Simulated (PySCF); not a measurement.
## CH4OZn: reaction-energy calculation

- system: CH4OZn, SMILES [CH3][Zn][OH]
- method: MP2/def2-TZVPD reaction energy of separated species, gas phase (PySCF 2.14.0)

The geometry comes from this level: PBE0-D3(BJ)/def2-SVPD.

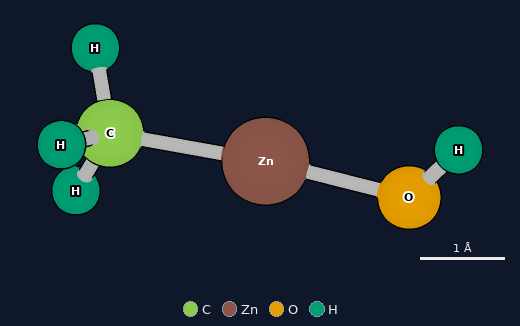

The structure as given in the input (ball-and-stick view, seen at a tilt). Sticks mark near contacts. Bond lengths as drawn: C–H 1.10 Å, C–Zn 1.92 Å, H–O 0.96 Å and O–Zn 1.79 Å.

**The input**
```
{"job": {"kind": "react", "xc": "MP2", "basis": "def2-TZVPD"}, "charge": 0, "multiplicity": 1}
-1 CH4OZn charge 0 multiplicity 1
C     -0.090360    -1.223520     0.204760
Zn     0.045130     0.647810    -0.216340
O      0.164890     2.352230    -0.749440
H     -0.365210    -1.805700    -0.687690
H      0.863950    -1.620520     0.581170
H     -0.856930    -1.408300     0.971740
H      0.238540     3.058040    -0.104180

-1 FH charge 0 multiplicity 1
F      0.457320    -0.008350    -0.049760
H     -0.457320     0.008350     0.049760

+1 FHOZn charge 0 multiplicity 1
O     -0.255960    -1.149570     0.331520
Zn     0.287900     0.509950     0.049580
F      0.906420     2.135550    -0.131820
H     -0.938370    -1.495930    -0.249290

+1 CH4 charge 0 multiplicity 1
C     -0.005560     0.000230    -0.000860
H     -0.116420    -0.882870    -0.642120
H      0.916850    -0.087740     0.586330
H      0.042570     0.901350    -0.624600
H     -0.865240     0.070170     0.676960
```

The first line tells a small driver script what to run in PySCF; the rest is the geometry in Å.

Launch command:
```bash
OMP_NUM_THREADS=1 python <driver script> task.json out
```

**What the program printed**
```
species 1 (CH4OZn)
final grid: 56944 points
cycle   1  E = -1892.8172056555  dE = -3.084e-01  |g| = 6.932e-01  |ddm| = 2.148e+00
cycle   2  E = -1892.8648481457  dE = -4.764e-02  |g| = 6.243e-01  |ddm| = 1.048e+00
cycle   3  E = -1892.9170910395  dE = -5.224e-02  |g| = 6.795e-02  |ddm| = 2.955e-01
cycle   4  E = -1892.9182719995  dE = -1.181e-03  |g| = 4.710e-02  |ddm| = 1.252e-01
cycle   5  E = -1892.9186094264  dE = -3.374e-04  |g| = 8.632e-03  |ddm| = 4.991e-02
cycle   6  E = -1892.9186484772  dE = -3.905e-05  |g| = 2.592e-03  |ddm| = 2.340e-02
cycle   7  E = -1892.9186533778  dE = -4.901e-06  |g| = 8.034e-04  |ddm| = 9.062e-03
cycle   8  E = -1892.9186537768  dE = -3.989e-07  |g| = 2.142e-04  |ddm| = 2.250e-03
cycle   9  E = -1892.9186538022  dE = -2.541e-08  |g| = 3.762e-05  |ddm| = 6.836e-04
cycle  10  E = -1892.9186538031  dE = -9.036e-10  |g| = 1.156e-05  |ddm| = 1.230e-04
converged SCF energy = -1892.9186538031

species 2 (FH)
final grid: 16976 points
cycle   1  E = -100.0371198839  dE = -1.649e-01  |g| = 4.007e-01  |ddm| = 6.032e-01
cycle   2  E = -100.0578876059  dE = -2.077e-02  |g| = 2.336e-01  |ddm| = 2.533e-01
cycle   3  E = -100.0646340279  dE = -6.746e-03  |g| = 2.356e-02  |ddm| = 8.091e-02
cycle   4  E = -100.0647514575  dE = -1.174e-04  |g| = 6.199e-03  |ddm| = 1.253e-02
cycle   5  E = -100.0647671696  dE = -1.571e-05  |g| = 1.459e-03  |ddm| = 5.121e-03
cycle   6  E = -100.0647684426  dE = -1.273e-06  |g| = 2.290e-04  |ddm| = 1.848e-03
cycle   7  E = -100.0647684770  dE = -3.438e-08  |g| = 1.958e-05  |ddm| = 4.211e-04
cycle   8  E = -100.0647684772  dE = -1.852e-10  |g| = 2.360e-06  |ddm| = 2.495e-05
converged SCF energy = -100.0647684772

species 3 (FHOZn)
final grid: 41224 points
cycle   1  E = -1952.7008458611  dE = -4.462e-01  |g| = 8.040e-01  |ddm| = 1.716e+00
cycle   2  E = -1952.7527970172  dE = -5.195e-02  |g| = 7.100e-01  |ddm| = 7.518e-01
cycle   3  E = -1952.8108589773  dE = -5.806e-02  |g| = 8.007e-02  |ddm| = 2.770e-01
cycle   4  E = -1952.8116027845  dE = -7.438e-04  |g| = 3.934e-02  |ddm| = 5.361e-02
cycle   5  E = -1952.8118420227  dE = -2.392e-04  |g| = 8.120e-03  |ddm| = 3.367e-02
cycle   6  E = -1952.8118718799  dE = -2.986e-05  |g| = 2.523e-03  |ddm| = 1.399e-02
cycle   7  E = -1952.8118763975  dE = -4.518e-06  |g| = 1.120e-03  |ddm| = 5.313e-03
cycle   8  E = -1952.8118769448  dE = -5.473e-07  |g| = 3.954e-04  |ddm| = 1.430e-03
cycle   9  E = -1952.8118770206  dE = -7.579e-08  |g| = 7.907e-05  |ddm| = 5.147e-04
cycle  10  E = -1952.8118770259  dE = -5.366e-09  |g| = 2.599e-05  |ddm| = 1.852e-04
cycle  11  E = -1952.8118770264  dE = -5.152e-10  |g| = 8.731e-06  |ddm| = 6.190e-05
converged SCF energy = -1952.8118770264

species 4 (CH4)
final grid: 32696 points
cycle   1  E = -40.2047134011  dE = -1.974e-01  |g| = 1.529e-01  |ddm| = 1.221e+00
cycle   2  E = -40.2121420125  dE = -7.429e-03  |g| = 3.682e-02  |ddm| = 2.041e-01
cycle   3  E = -40.2127049706  dE = -5.630e-04  |g| = 6.405e-03  |ddm| = 3.827e-02
cycle   4  E = -40.2127180707  dE = -1.310e-05  |g| = 1.642e-03  |ddm| = 1.100e-02
cycle   5  E = -40.2127195965  dE = -1.526e-06  |g| = 2.165e-04  |ddm| = 6.917e-03
cycle   6  E = -40.2127196297  dE = -3.320e-08  |g| = 2.839e-05  |ddm| = 1.798e-03
cycle   7  E = -40.2127196302  dE = -4.273e-10  |g| = 1.324e-06  |ddm| = 7.250e-05
converged SCF energy = -40.2127196302

Reaction energy = -17.459 kcal/mol
```

**Results in brief**

```csv
quantity,value
outcome,converged
hardware,"1 CPU thread, shared host"
wall time,3.7 s
peak memory,0.51 GiB
```

Hardware: one thread of Arm Neoverse V1. The machine was shared with other jobs.
